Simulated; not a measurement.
**Li: geometry relaxation**

The run: geometry relaxation of Li (P6₃/mmc, 2 atoms in the cell). Method and program: DFT, LDA, PAW with the program's default frozen-core files, scalar-relativistic, no spin polarisation.

The structure was built on a prototype by a generator; it need not be a known phase. It belongs to a series of runs on one base structure; here: cell relaxed at zero pressure. Figures and captions count atoms from 1; the log counts them from 0 in places.

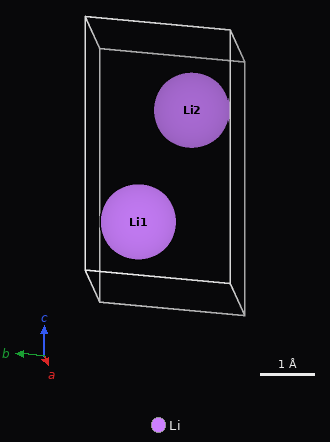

Fig. 1: The starting structure (spheres-only view of the cell of the calculation, seen at an oblique angle; atoms are numbered from 1 in the order of the input). An atom can appear more than once, as a periodic image.

## Summary

| quantity | value |
| --- | --- |
| outcome | converged |
| space group (tolerance 0.01 Å) | P6₃/mmc (194) |
| electrons treated | 6 |
| free energy | −403.2890 eV |
| Fermi energy | 1.095 eV |
| pressure | 0.01 GPa |
| final volume | 37.93 Å³ |
| largest force (length of the vector) at the end | under 0.001 eV/Å |
| final cell | a = 2.995 Å, b = 2.995 Å, c = 4.883 Å, α = 90.00°, β = 90.00°, γ = 120.00° |
| hardware | 1 thread of Arm Neoverse V2, 112 GiB of memory available, shared host |
| wall time | 4.6 s |
| peak memory | 0.31 GiB |

## The input
```yaml
crystal:
  lattice:
    - [3.0043245195, 0.0, 0.0]
    - [-1.5021622598, 2.6018213551, 0.0]
    - [0.0, 0.0, 4.8670057216]
  atoms:
    - { symbol: Li, position: [0.3333333333, 0.6666666667, 0.25] }
    - { symbol: Li, position: [0.6666666667, 0.3333333333, 0.75] }
kpoints:
  mp_grid: { grid: [14, 14, 8] }
scf:
  occupations: { method: fermi_dirac, width: 0.05 }
hamiltonian:
  xc: lda
  pseudopotentials: { kind: paw }
output:
  forces: true
  stress: true
relax:
  f_tol: 0.005
  max_steps: 40
  cell: {}
```

Launch command:
```bash
dft run input.yaml --threads 1 --pin off --max-ram 2048MiB --backend cpu --events-out ev --progress --plain --runs-dir out
```

## What the program printed
```
Engine: dft, aarch64-unknown-linux-gnu
Pseudopotentials: kind: paw
Pseudopotential: Li, paw, valence charge 3, recommended cutoff 420 eV (normal), Li.paw
Functional definition: SPW92
  exchange = slater_x
  correlation = pw_c
Crystal: 2 atoms, lattice volume = 38.044 Å³
Basis set: ecut = 420 eV, 713 PW (Γ)
Bands: 7, of which v1, the nominal top of the filled ones, is band 3 counted from 1 (2 counted from 0)
Symmetry: 24 space group operations
Space group: P63/mmc (ITA 194), of the structure as read, at distance tolerance 3.4e-5 Å
k-points: 120 of 1568
Non-local potential: Li, projectors of the file, l = 0: 3, l = 1: 2, l = 2: 1
PAW form: soft (Blöchl's): semilocal exchange-correlation on the pseudo side does not see the compensation charge
PAW one-centre angular grid: Li, 110 points (default); XC on 64 Gauss nodes
Initial density: superposition of atomic densities (neutral atoms: chi_scale 0, normalization atom), corrected by the library's trained network
Initial wavefunctions: pseudopotential atomic-orbital guess
Functional: x = slater, c = lda
SCF iter   1: F=—  HF=-403.297805 eV  |F-HF|=—  |Δ(HF+E_count)|=         —  Δρ=4.61e-3  dr2=2.18e-3  ethr=1.77e-3  ⟨swp⟩=3.0  Hψ=5752  notcnv=0
preconditioner: auto → none  [metal: Δε(μ)=0.009 eV  Ē_g=6.573 eV  σ=0.050 eV  W_gap=0.05  n_scr=2 (ndim 8)  ℏωp=8.5 eV  f_vac=0.000  D(μ)=0.99/eV (n_scr^D=2)  sad-step TF]
SCF iter   2: F=—  HF=-403.290281 eV  |F-HF|=—  |Δ(HF+E_count)|=   7.52e-3  Δρ=2.05e-3  dr2=4.50e-4  ethr=3.64e-5  ⟨swp⟩=2.0  Hψ=2564  notcnv=0  defer=2
SCF iter   3: F=—  HF=-403.288935 eV  |F-HF|=—  |Δ(HF+E_count)|=   1.35e-3  Δρ=1.42e-4  dr2=3.10e-6  ethr=7.51e-6  ⟨swp⟩=2.0  Hψ=1480  notcnv=0  defer=2
SCF iter   4: F=—  HF=-403.288939 eV  |F-HF|=—  |Δ(HF+E_count)|=   4.20e-6  Δρ=5.74e-6  dr2=8.68e-9  ethr=5.17e-8  ⟨swp⟩=1.8  Hψ=966  notcnv=0  defer=2
iter 5 did not close the SCF: its close was put off for the readings that it lacked (scf_convergence_deferred on its scf_iter line)
SCF iter   5: F=-403.288939 eV  HF=-403.288939 eV  |F-HF|=5.57e-12  |Δ(HF+E_count)|=   1.12e-8  Δρ=1.99e-7  dr2=1.42e-11  ethr=1.45e-10  ⟨swp⟩=1.8  Hψ=979  notcnv=0  defer=2
SCF iter   6: F=-403.288939 eV  HF=-403.288939 eV  |F-HF|=0.00e0  |Δ(HF+E_count)|=  1.02e-12  Δρ=8.00e-9  dr2=2.07e-14  ethr=1.00e-12  ⟨swp⟩=1.0  Hψ=2174  notcnv=0
SCF 1 converged in 6 iterations: F = -403.288939 eV  dr2 = 2.07e-14
  greatest PAW one-centre occupation: 1.000 electrons in one spin orbital (limit 2), on the Li atom at site 1 (counted from 0), in its partial waves of l = 0
relax step   1: F+E_penalty+E_count = -403.28893930 eV  Δ(F+E_penalty+E_count) = +0.000e0 eV  max|allowed force component| = 1.735e-17 eV/Å  Δτ_max = 0.0000 Å  P = -0.040 GPa  Ω = 38.044 Å³  (6 SCF iters, dr2 threshold 1.00e-7 eV, accepted)
Crystal: 2 atoms, lattice volume = 37.986 Å³
Initial density: handed on by an earlier stage of this run
Initial wavefunctions: those handed on with the density
iter 1 solved again at ethr=5.81e-9 eV; its pass at ethr=3.10e-3 eV (dr2=3.48e-7 eV) is discarded
SCF iter   1: F=—  HF=-403.288993 eV  |F-HF|=—  |Δ(HF+E_count)|=         —  Δρ=2.49e-5  dr2=2.73e-7  ethr=5.81e-9  ⟨swp⟩=2.0  Hψ=7646  notcnv=0
preconditioner: auto → none  [metal: Δε(μ)=0.022 eV  Ē_g=6.578 eV  σ=0.050 eV  W_gap=0.11  n_scr=2 (ndim 8)  ℏωp=8.5 eV  f_vac=0.000  D(μ)=0.99/eV (n_scr^D=2)]
SCF iter   2: F=—  HF=-403.288993 eV  |F-HF|=—  |Δ(HF+E_count)|=   2.39e-8  Δρ=1.27e-5  dr2=7.20e-8  ethr=4.55e-9  ⟨swp⟩=1.0  Hψ=840  notcnv=0
SCF iter   3: F=-403.288994 eV  HF=-403.288994 eV  |F-HF|=4.77e-12  |Δ(HF+E_count)|=   1.16e-8  Δρ=1.74e-7  dr2=1.12e-11  ethr=3.21e-10  ⟨swp⟩=3.1  Hψ=1955  notcnv=0
SCF 2 converged in 3 iterations: F = -403.288994 eV  dr2 = 1.12e-11
relax step   2: F+E_penalty+E_count = -403.28899350 eV  Δ(F+E_penalty+E_count) = -5.420e-5 eV  max|allowed force component| = 6.361e-18 eV/Å  Δτ_max = 0.0000 Å  P = -0.017 GPa  Ω = 37.986 Å³  energy of the carried Pulay correction = +1.473e-6 eV  (3 SCF iters, dr2 threshold 1.92e-8 eV, accepted)
Crystal: 2 atoms, lattice volume = 37.928 Å³
iter 1 solved again at ethr=2.05e-8 eV; its pass at ethr=3.10e-3 eV (dr2=1.23e-6 eV) is discarded
SCF iter   1: F=—  HF=-403.289032 eV  |F-HF|=—  |Δ(HF+E_count)|=         —  Δρ=4.55e-5  dr2=9.36e-7  ethr=2.05e-8  ⟨swp⟩=2.0  Hψ=7679  notcnv=0
preconditioner: auto → none  [metal: Δε(μ)=0.037 eV  Ē_g=6.587 eV  σ=0.050 eV  W_gap=0.18  n_scr=2 (ndim 8)  ℏωp=8.5 eV  f_vac=0.000  D(μ)=0.99/eV (n_scr^D=2)]
SCF iter   2: F=—  HF=-403.289033 eV  |F-HF|=—  |Δ(HF+E_count)|=   1.36e-7  Δρ=2.36e-5  dr2=2.53e-7  ethr=1.56e-8  ⟨swp⟩=1.0  Hψ=840  notcnv=0
SCF iter   3: F=-403.289033 eV  HF=-403.289033 eV  |F-HF|=9.04e-12  |Δ(HF+E_count)|=   5.40e-8  Δρ=2.40e-7  dr2=1.20e-11  ethr=1.00e-12  ⟨swp⟩=4.7  Hψ=3274  notcnv=0
SCF 3 converged in 3 iterations: F = -403.289033 eV  dr2 = 1.20e-11
relax step   3: F+E_penalty+E_count = -403.28903258 eV  Δ(F+E_penalty+E_count) = -3.908e-5 eV  max|allowed force component| = 1.330e-17 eV/Å  Δτ_max = 0.0000 Å  P = +0.006 GPa  Ω = 37.928 Å³  energy of the carried Pulay correction = +2.980e-6 eV  (3 SCF iters, accepted)
Initial wavefunctions: pseudopotential atomic-orbital guess (no wavefunctions were taken with the density)
iter 1 solved again at ethr=6.34e-11 eV; its pass at ethr=3.10e-3 eV (dr2=3.81e-9 eV) is discarded
SCF iter   1: F=—  HF=-403.289030 eV  |F-HF|=—  |Δ(HF+E_count)|=         —  Δρ=1.51e-6  dr2=8.67e-11  ethr=6.34e-11  ⟨swp⟩=3.6  Hψ=8620  notcnv=0
SCF iter   2: F=—  HF=-403.289030 eV  |F-HF|=—  |Δ(HF+E_count)|=  2.23e-10  Δρ=7.64e-7  dr2=2.26e-11  ethr=1.44e-12  ⟨swp⟩=1.0  Hψ=841  notcnv=0
SCF iter   3: F=-403.289030 eV  HF=-403.289030 eV  |F-HF|=1.71e-13  |Δ(HF+E_count)|=  7.88e-11  Δρ=2.16e-8  dr2=2.34e-14  ethr=1.00e-12  ⟨swp⟩=4.0  Hψ=2324  notcnv=0
SCF 4 converged in 3 iterations: F = -403.289030 eV  dr2 = 2.34e-14
relax step   4: F+E_penalty+E_count = -403.28902962 eV  Δ(F+E_penalty+E_count) = +2.959e-6 eV  max|allowed force component| = 1.272e-17 eV/Å  Δτ_max = 0.0000 Å  P = +0.006 GPa  Ω = 37.928 Å³  stress off target by 9.02e-3 GPa  SCF on the basis re-selected at this cell (its energy is not comparable with the rows above)  (3 SCF iters)
```

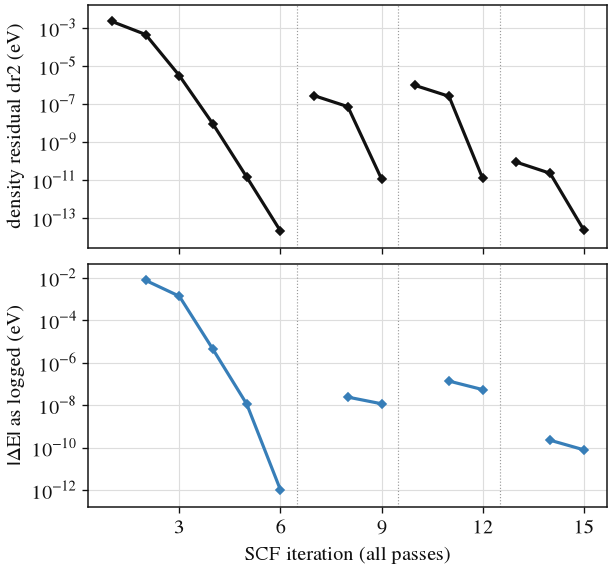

Fig. 2: Convergence of the self-consistent field: density residual dr2 and size of the energy change against the SCF iteration. The dotted lines part the SCF passes of the relaxation: geometry steps, rejected trials and re-solves on a re-selected basis. The passes take 6, 3, 3 and 3 iterations.

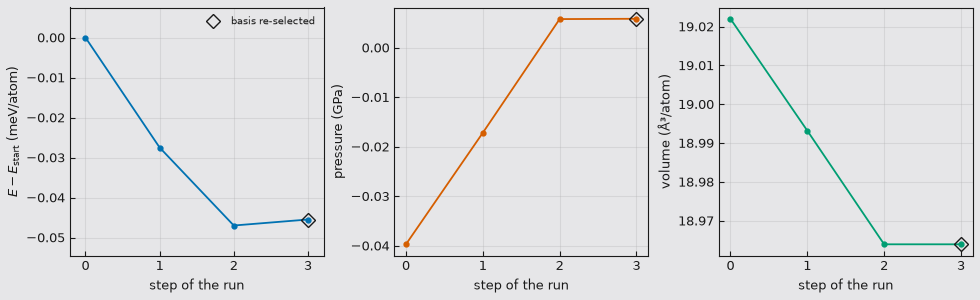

Fig. 3: Progress of the relaxation, step by step (the first geometry is step 0 here and step 1 in the log). No atom moves by more than 0.005 Å relative to the cell. The energy falls by next to nothing (0.0 meV per atom) in 2 geometry steps. All forces vanish by symmetry, so only the cell relaxes. Pressure: −0.04 GPa at the start and 0.01 GPa at the end. A last SCF at the same geometry on a re-selected plane-wave basis shifts the energy by +0.0 meV per atom.

```
basis re-selected at this cell: Δ(F+E_penalty+E_count) = +2.959e-6 eV, ΔP = +0.000 GPa vs the last step (what re-selecting the basis moved, of the pressure what is left beyond the Pulay correction that the steps carried, after the strain that the cell walked since its last selection, with what the two solves' SCF thresholds leave and, on support functions, any second-order correction that the steps lacked; it is no measure of the basis error at this ecutwfc). This SCF's stress stands 9.02e-3 GPa from its target on what of the cell is left free (relax.cell.stress_tol is 5.00e-2 GPa) and its largest allowed force component is 1.27e-17 eV/Å (relax.f_tol is 5.00e-3 eV/Å): within both
SCF converged after 3 iterations
Free energy (F): -403.289030 eV
Harris-Foulkes:  -403.289030 eV  (|F-HF|=1.71e-13)
Internal energy: -403.280998 eV  (E = F + TS)
E sigma→0 (E₀):  -403.285014 eV
Entropy (-TS):   -0.008032 eV (-4.016 meV/atom)
Fermi energy:    1.094723 eV
--- Per-component energies (eV) ---
  E_band       = -177.959155
  E_kinetic    = 42.788798
  E_local      = -259.447371  (includes V_loc(G=0)·N_el)
  E_nonlocal   = -66.119603
  E_hartree    = 76.692607
  E_xc         = -19.890262
  E_vxc        = -25.919606  (∫ρ·V_xc dr)
  E_paw        = -36.946191  (= ΣΔE_a)
  E_vpaw       = -22.646600  (= ΣTr[D̂ρ^β])
  E_aug_tail   = 0.000010  (compensation charges beyond the density's cutoff)
  E_ewald      = -140.358987
  E_smearing   = -0.008032  (= −TS)
  E_closure    = 0.000000  (closes the sum)
  Σ components = -403.289030   (vs F -403.289030, Δ=0.00e0)
--- Forces (eV/Å), atoms counted from 1 ---
  atom   1  Li     0.00000000    -0.00000000     0.00000000
  atom   2  Li     0.00000000     0.00000000     0.00000000
  max |Σ_I F_I| component: 6.94e-18 eV/Å
--- Stress (GPa, compression-positive) ---
        0.004239       0.000000       0.000000
       -0.000000       0.004239       0.000000
        0.000000       0.000000       0.009022
  P = ⅓ Tr σ = 0.0058 GPa (0.058 kbar)
--- Relaxed structure (3 steps of the walk, 3 accepted, 1 SCFs on fresh bases) ---
  F+E_penalty+E_count = -403.28902962 eV   max|allowed force component| = 1.272e-17 eV/Å   (the final SCF, on the basis selected at the relaxed cell)
  cell:  # Å, volume = 37.9279 Å³
    - [2.9946687308302056, 2.8774830906247496e-11, 0.0]
    - [-1.4973343654400222, 2.5934591968034737, 0.0]
    - [0.0, 0.0, 4.883487488054232]
  atoms:
    - { symbol: Li, position: [0.3333333333333333, 0.6666666666666666, 0.25] }
    - { symbol: Li, position: [0.6666666666666667, 0.3333333333333333, 0.7500000000000001] }
```

## Trajectory as extended XYZ (Å, eV, eV/Å), 4 frames, from step=1 to step=4
```
2
Lattice="3.0043 0.0000 0.0000 -1.5022 2.6018 0.0000 0.0000 0.0000 4.8670" Properties=species:S:1:pos:R:3:forces:R:3 step=1 energy=-403.28894 pressure_GPa=-0.04
Li    0.0000    1.7345    1.2168    0.0000   0.0000   0.0000
Li    1.5022    0.8673    3.6503    0.0000   0.0000   0.0000
2
Lattice="3.0006 0.0000 0.0000 -1.5003 2.5986 0.0000 0.0000 0.0000 4.8718" Properties=species:S:1:pos:R:3:forces:R:3 step=2 energy=-403.28899 pressure_GPa=-0.02
Li    0.0000    1.7324    1.2179    0.0000   0.0000   0.0000
Li    1.5003    0.8662    3.6538    0.0000   0.0000   0.0000
2
Lattice="2.9947 0.0000 0.0000 -1.4973 2.5935 0.0000 0.0000 0.0000 4.8835" Properties=species:S:1:pos:R:3:forces:R:3 step=3 energy=-403.28903 pressure_GPa=0.01
Li    0.0000    1.7290    1.2209    0.0000   0.0000   0.0000
Li    1.4973    0.8645    3.6626    0.0000   0.0000   0.0000
2
Lattice="2.9947 0.0000 0.0000 -1.4973 2.5935 0.0000 0.0000 0.0000 4.8835" Properties=species:S:1:pos:R:3:forces:R:3 step=4 energy=-403.28903 pressure_GPa=0.01
Li    0.0000    1.7290    1.2209    0.0000   0.0000   0.0000
Li    1.4973    0.8645    3.6626    0.0000   0.0000   0.0000
```
